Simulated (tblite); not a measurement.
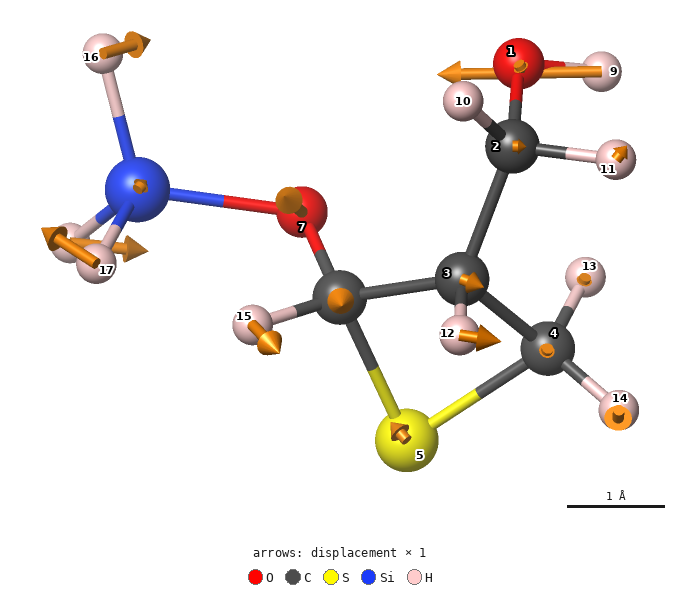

A relaxation of C4H10O2SSi. The starting structure is drawn; orange arrows show the displacements, at their true length. The two geometries are superimposed by the best rigid fit.

Style: ball-and-stick. Shown at a tilt.

Theory: GFN2-xTB geometry optimisation, gas phase (tblite). 

> Which element moves most?

Hydrogen: up to 1.71 Å, against 0.91 Å for oxygen.

> Describe the change and its energy.

An H atom moves most after the best rigid fit: 1.71 Å. Largest moves by element: H 1.71 Å, O 0.91 Å, C 0.38 Å, S 0.28 Å, Si 0.16 Å. Near-neighbour distances that change, for instance: O–Si 1.720 → 1.636 Å, C–C 1.462 → 1.544 Å, C–H 1.131 → 1.092 Å, C–C 1.497 → 1.533 Å. Among the angles between lasting bonds that change: C–O–Si 107.5° → 129.2°, O–Si–H 112.6° → 96.9°, H–Si–H 107.7° → 114.5°. Among other motions, torsion angles change about C–O by about 150°, O–Si by about 55°, C–O by about 55°. Over 170 geometry steps the energy falls by 1.432 eV. The run took 1.4 s on 1 thread of Arm Neoverse V1, with other jobs on the host.
